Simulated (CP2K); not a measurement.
# One shape, several levels: C3H2O+ (SMILES O=C1[CH][CH+]1)

Aim: a comparison of 3 runs (GFN2-xTB, MNDOD, GFN1-xTB) of C3H2O+. 

The results are computed with CP2K 2026.2.

2 further runs of the same task are left out: 2 set aside as unsound or not needed.

### Step 1. The structure to begin with

C3H2O+ has 6 atoms, charge +1, and is taken as a doublet. SMILES: `O=C1[CH][CH+]1`. The shape is that of a GFN2-xTB optimisation.

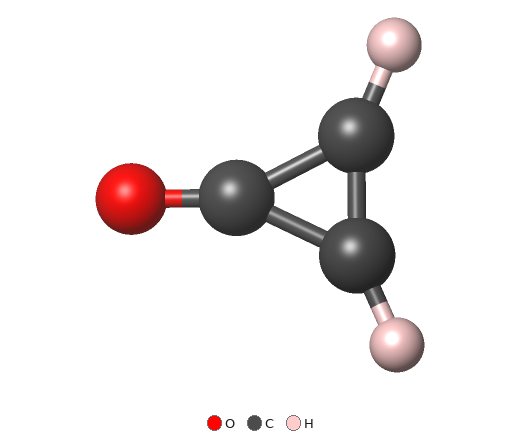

The structure, seen from a chosen angle (oxygen red, carbon dark grey, hydrogen pink).

### Step 2. Energy and gradient at GFN2-xTB (run 1)

Input file molecule.xyz:

```xyz
6

O     -0.338490    -1.415120     1.349700
C     -0.146290    -0.591130     0.563690
C      0.723830     0.201520    -0.327270
C     -0.555130     0.497920    -0.339020
H      1.761050     0.280900    -0.607330
H     -1.444970     1.025920    -0.639770
```

Input file calc.inp:

```
&GLOBAL
  PROJECT calc
  RUN_TYPE ENERGY_FORCE
  PRINT_LEVEL MEDIUM
&END GLOBAL

&FORCE_EVAL
  METHOD QS
  &DFT
    CHARGE 1
    MULTIPLICITY 2
    SPIN_POLARIZED T
    &QS
      METHOD XTB
      EPS_DEFAULT 1.0E-10
      &XTB
        GFN_TYPE TBLITE
        &TBLITE
          METHOD GFN2
        &END TBLITE
        CHECK_ATOMIC_CHARGES F
      &END XTB
    &END QS
    &POISSON
      PERIODIC NONE
      POISSON_SOLVER ANALYTIC
    &END POISSON
    &SCF
      SCF_GUESS ATOMIC
      EPS_SCF 1.0E-09
      MAX_SCF 150
      ADDED_MOS 4
      MAX_DIIS 8
      EPS_DIIS 0.01
      &DIAGONALIZATION
        ALGORITHM STANDARD
      &END DIAGONALIZATION
      &MIXING
        METHOD DIRECT_P_MIXING
        ALPHA 0.4
      &END MIXING
    &END SCF
    &PRINT
      &MOMENTS
        PERIODIC F
        REFERENCE COM
        MAX_MOMENT 1
      &END MOMENTS
      &MO ON
        ENERGIES T
        OCCUPATION_NUMBERS T
        NDIGITS 6
        &EACH
          QS_SCF 0
        &END EACH
        ADD_LAST NUMERIC
      &END MO
      &HIRSHFELD OFF
      &END HIRSHFELD
    &END PRINT
  &END DFT
  &SUBSYS
    ! vacuum box
    &CELL
      ABC [angstrom] 19.2 18.4 18
      PERIODIC NONE
    &END CELL
    &TOPOLOGY
      COORD_FILE_NAME molecule.xyz
      COORD_FILE_FORMAT XYZ
      &CENTER_COORDINATES
      &END CENTER_COORDINATES
    &END TOPOLOGY
  &END SUBSYS
  ! extra output
  &PRINT
    &FORCES ON
    &END FORCES
  &END PRINT
&END FORCE_EVAL
```

Started as:

```sh
OMP_NUM_THREADS=1 cp2k.psmp -i calc.inp > calc.out 2>&1
```

Standard output:

```text
CP2K| version string:                                       CP2K version 2026.2
[...]
 GLOBAL| Method name                                                        CP2K
[...]
 GLOBAL| Run type                                                   ENERGY_FORCE
[...]
                             - Atoms:                                          6
[...]
                             - Spherical basis functions:                     18
[...]
 Number of electrons:                                                         10
[...]
  *** SCF run converged in    22 steps ***
[...]
  Fermi energy:                                                -0.66989338613532
[...]
 TB_DIPOLE| Moment [Debye]          0.60259785       2.51948027      -2.40440563
 TB_DIPOLE| Derivative [a.u.]       0.00000000       0.00000000       0.00000000
[...]
 ENERGY| Total FORCE_EVAL ( QS ) energy [hartree]            -10.864740132815617
 FORCES| Atomic forces [hartree/bohr]
 FORCES|   Atom     x               y               z               |f|
 FORCES|      1 -6.22789924E-04 -1.82474134E-03  1.66327875E-03   2.54637870E-03
 FORCES|      2  1.31680968E-03  3.37522616E-03 -3.07607888E-03   4.75272560E-03
 FORCES|      3  8.97026125E-05 -9.43937382E-04  7.65667445E-04   1.21873335E-03
 FORCES|      4 -8.66872924E-04 -6.35236026E-04  6.09894881E-04   1.23570435E-03
 FORCES|      5 -1.39244861E-04  3.94811033E-05  1.86143176E-05   1.45925945E-04
 FORCES|      6  2.22395413E-04 -1.07925105E-05  1.86234853E-05   2.23434626E-04
 FORCES| Sum    -5.55111512E-17 -1.26739846E-16 -1.18008630E-16
 FORCES| Total atomic force                                       1.81852999E-16
[...]
```

Run time: 0.83 s. Hardware: 1 thread of Intel Xeon 6975P-C (Granite Rapids), shared host; peak memory 0.19 GiB.

### Step 3. The energy at MNDOD (run 2)

Input file job.inp:

```
&GLOBAL
 PROJECT job
 RUN_TYPE ENERGY
 PRINT_LEVEL MEDIUM
&END GLOBAL

&FORCE_EVAL
 METHOD QS
 &DFT
  CHARGE 1
  MULTIPLICITY 2
  UKS T
  # Quickstep
  &QS
   METHOD MNDOD
   EPS_DEFAULT 1.0E-10
   &SE
    &COULOMB
     CUTOFF [angstrom] 50
     RC_RANGE [angstrom] 0
    &END COULOMB
    &EXCHANGE
     CUTOFF [angstrom] 50
     RC_RANGE [angstrom] 0
    &END EXCHANGE
   &END SE
  &END QS
  # isolated system
  &POISSON
   PERIODIC NONE
   POISSON_SOLVER ANALYTIC
  &END POISSON
  &SCF
   SCF_GUESS ATOMIC
   EPS_SCF 1.0E-06
   MAX_SCF 80
   ADDED_MOS 4
   EPS_DIIS 0.01
   &DIAGONALIZATION
    ALGORITHM STANDARD
   &END DIAGONALIZATION
   &MIXING
    METHOD DIRECT_P_MIXING
    ALPHA 0.4
   &END MIXING
  &END SCF
  &PRINT
   &MOMENTS
    PERIODIC F
    REFERENCE COM
    MAX_MOMENT 1
   &END MOMENTS
   &MO ON
    ENERGIES T
    OCCUPATION_NUMBERS T
    NDIGITS 6
    &EACH
     QS_SCF 0
    &END EACH
    ADD_LAST NUMERIC
   &END MO
   &HIRSHFELD OFF
   &END HIRSHFELD
  &END PRINT
 &END DFT
 # atoms, cell and kinds
 &SUBSYS
  # box in angstrom
  &CELL
   ABC [angstrom] 15.2 14.4 14
   PERIODIC NONE
  &END CELL
  &COORD
   O      7.103470     5.979480     7.994735
   C      7.295670     6.803470     7.208725
   C      8.165790     7.596120     6.317765
   C      6.886830     7.892520     6.306015
   H      9.203010     7.675500     6.037705
   H      5.996990     8.420520     6.005265
  &END COORD
 &END SUBSYS
&END FORCE_EVAL
```

Started as:

```sh
OMP_NUM_THREADS=1 cp2k.psmp job.inp > job.out
```

Standard output:

```text
CP2K| version string:                                       CP2K version 2026.2
[...]
 GLOBAL| Method name                                                        CP2K
[...]
 GLOBAL| Run type                                                         ENERGY
[...]
                             - Atoms:                                          6
[...]
                             - Spherical basis functions:                     18
[...]
 Number of electrons:                                                         10
[...]
     1 P_Mix/Diag. 0.40E+00    0.0     0.36128520       -20.3029015551 -2.03E+01
[...]
    39 DIIS/Diag.  0.27E-06    0.0     0.00000082       -26.4953906103 -8.10E-13
  *** SCF run converged in    39 steps ***
  Core-core repulsion energy [eV]:                           1107.92630138906088
  Core Hamiltonian energy [eV]:                             -1122.89244231094403
  Two-electron integral energy [eV]:                        -1412.02020680781561
  Electronic energy [eV]:                                   -1828.90254571485161
  Total energy [eV]:                                         -720.97624432579096
  Atomic reference energy [eV]:                               732.51578479892498
  Heat of formation [kcal/mol]:                               266.10814612254001
[...]
 SE_DIPOLE| Moment [Debye]         -0.48291058      -1.99325502       1.90445199
 SE_DIPOLE| Derivative [a.u.]       0.00000000       0.00000000       0.00000000
 ENERGY| Total FORCE_EVAL ( QS ) energy [hartree]            -26.495390610282371
[...]
```

Run time: 0.86 s. Hardware: 1 thread of Intel Xeon 6975P-C (Granite Rapids), shared host; peak memory 0.19 GiB.

### Step 4. Energy and forces at GFN1-xTB (run 3)

Input file job.inp:

```
&GLOBAL
   PROJECT_NAME job
   RUN_TYPE ENERGY_FORCE
   PRINT_LEVEL MEDIUM
&END GLOBAL

&FORCE_EVAL
   METHOD QUICKSTEP
   &DFT
      CHARGE 1
      MULTIPLICITY 2
      SPIN_POLARIZED T
      &QS
         METHOD XTB
         EPS_DEFAULT 1.0E-10
         &XTB
            GFN_TYPE TBLITE
            &TBLITE
               METHOD GFN1
            &END TBLITE
            CHECK_ATOMIC_CHARGES F
         &END XTB
      &END QS
      &POISSON
         PERIODIC NONE
         POISSON_SOLVER ANALYTIC
      &END POISSON
      &SCF
         SCF_GUESS ATOMIC
         EPS_SCF 1.0E-07
         MAX_SCF 150
         ADDED_MOS 8
         &DIAGONALIZATION
            ALGORITHM STANDARD
         &END DIAGONALIZATION
         &MIXING
            METHOD DIRECT_P_MIXING
            ALPHA 0.4
         &END MIXING
         &SMEAR ON
            METHOD FERMI_DIRAC
            ELECTRONIC_TEMPERATURE [K] 300
         &END SMEAR
      &END SCF
      &PRINT
         &MOMENTS
            PERIODIC F
            REFERENCE COM
            MAX_MOMENT 1
         &END MOMENTS
         &MO ON
            ENERGIES T
            OCCUPATION_NUMBERS T
            NDIGITS 6
            &EACH
               QS_SCF 0
            &END EACH
            ADD_LAST NUMERIC
         &END MO
         &HIRSHFELD OFF
         &END HIRSHFELD
      &END PRINT
   &END DFT
   &SUBSYS
      &CELL
         ABC 15.2 14.4 14
         PERIODIC NONE
      &END CELL
      &COORD
         O     -0.338490    -1.415120     1.349700
         C     -0.146290    -0.591130     0.563690
         C      0.723830     0.201520    -0.327270
         C     -0.555130     0.497920    -0.339020
         H      1.761050     0.280900    -0.607330
         H     -1.444970     1.025920    -0.639770
      &END COORD
      &TOPOLOGY
         &CENTER_COORDINATES
         &END CENTER_COORDINATES
      &END TOPOLOGY
   &END SUBSYS
   &PRINT
      &FORCES ON
      &END FORCES
   &END PRINT
&END FORCE_EVAL
```

Started as:

```sh
OMP_NUM_THREADS=1 cp2k.psmp job.inp > job.out
```

Standard output:

```text
CP2K| version string:                                       CP2K version 2026.2
[...]
 GLOBAL| Method name                                                        CP2K
[...]
 GLOBAL| Run type                                                   ENERGY_FORCE
[...]
                             - Atoms:                                          6
[...]
                             - Spherical basis functions:                     20
[...]
 Number of electrons:                                                         10
[...]
  *** SCF run converged in    18 steps ***
[...]
  Fermi energy:                                                -0.70826221334708
[...]
 TB_DIPOLE| Moment [Debye]          0.79717700       3.33401974      -3.18188499
 TB_DIPOLE| Derivative [a.u.]       0.00000000       0.00000000       0.00000000
[...]
 ENERGY| Total FORCE_EVAL ( QS ) energy [hartree]            -11.436773593156985
 FORCES| Atomic forces [hartree/bohr]
 FORCES|   Atom     x               y               z               |f|
 FORCES|      1  1.37635271E-05  5.50618203E-04 -6.09147060E-04   8.21236860E-04
 FORCES|      2  1.90641571E-03  6.50782651E-03 -6.04156168E-03   9.08221857E-03
 FORCES|      3 -5.42654744E-03 -2.42788846E-03  3.21766296E-03   6.75983834E-03
 FORCES|      4  3.44047439E-03 -4.49059469E-03  3.25080831E-03   6.52457350E-03
 FORCES|      5  1.54014095E-03 -4.38563814E-04  1.12121458E-04   1.60528614E-03
 FORCES|      6 -1.47424714E-03  2.98602251E-04  7.01160035E-05   1.50581679E-03
 FORCES| Sum    -1.38561038E-16  2.59991681E-16 -2.49745970E-16
 FORCES| Total atomic force                                       3.86222585E-16
[...]
```

It took 0.83 s on 1 thread of Intel Xeon 6975P-C (Granite Rapids), shared host; peak memory 0.19 GiB.

### Step 5. Overview of the runs

```
run     level      task  SCF convergence threshold  energy (Eh)  HOMO energy (eV)  LUMO energy (eV)  largest force (eV/Å)  wall time
  1  GFN2-xTB  gradient                      1e-09   -10.864740            -18.42            -18.04                 0.244     0.83 s
  2     MNDOD    energy                      1e-06   -26.495391            -17.82             -8.80                     –     0.86 s
  3  GFN1-xTB  gradient                      1e-07   -11.436774            -19.44            -19.11                 0.467     0.83 s
```

### Step 6. Summary of results

| quantity | value |
| --- | --- |
| run 3: total energy | -11.43677 Eh |
| run 3: HOMO energy (highest over α and β) | -19.44 eV |
| run 3: LUMO energy (lowest over α and β) | -19.11 eV |
| run 3: largest force on an atom | 0.467 eV/Å |

In words: Force-field and semi-empirical energies have zeros of their own, so their totals don't compare. All runs together took 2.5 s, the longest 0.86 s.
